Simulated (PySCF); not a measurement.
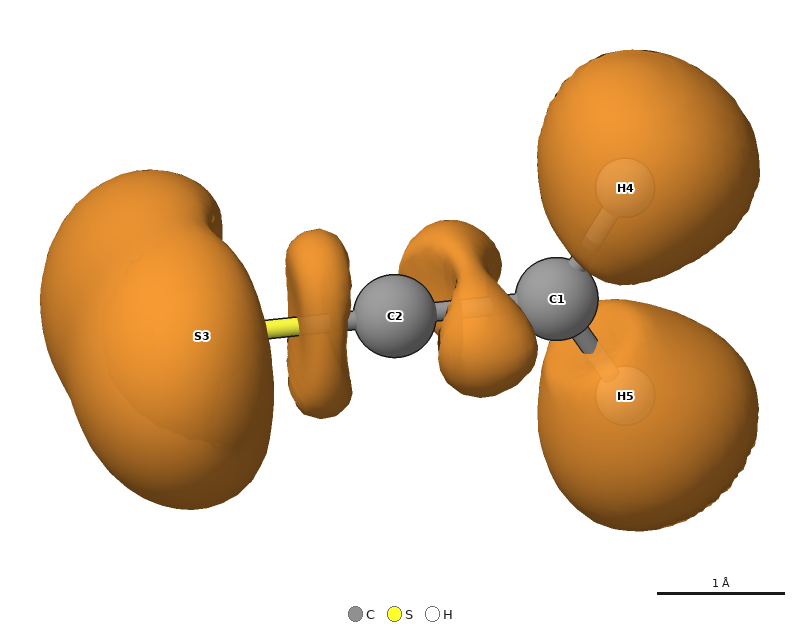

Figure. C2H2S (SMILES C=C=S). Isosurface of the electron localisation function at 0.8 (orange), seen at a tilt. Only the valence region is drawn (cores and ρ < 0.01 e/Å³ removed).

Geometry: PBE0-D3(BJ)/def2-SVP.

Level of theory: PBE0/pcSseg-1, SCF density, gas phase, non-relativistic in PySCF 2.14.0.

Input

```
{"job": {"kind": "nmr", "xc": "PBE0", "basis": "pcSseg-1"}, "charge": 0, "multiplicity": 1}
C     -0.598649    -0.044014     0.002565
C      0.711459     0.002481    -0.029520
S      2.269133     0.058457    -0.068239
H     -1.184462     0.873539     0.106787
H     -1.122621    -1.000953    -0.073703
```

Command:

```sh
OMP_NUM_THREADS=1 python probes_run.py task.json out
```

**Where are the electrons localised?**

The ELF exceeds this value in one region between bonded C–C atoms (shared pairs), one region between bonded C–S atoms (shared pairs), two regions around hydrogen nuclei and one ring or bowl of non-bonding electrons around S.

Values along some short contacts:
C–C (1.31 Å): the ELF peaks at about 0.90 between the atoms; a short, multiple covalent bond. C–S (1.56 Å): the ELF peaks at about 0.90 between the atoms: localised, covalent bonding.

Run time: the PBE0/pcSseg-1 NMR shielding run behind this (5 atoms in its input) needed 5.9 s of wall time on one thread of Arm Neoverse N1, with a peak memory of 0.31 GiB. The host was shared, so the time is rough.
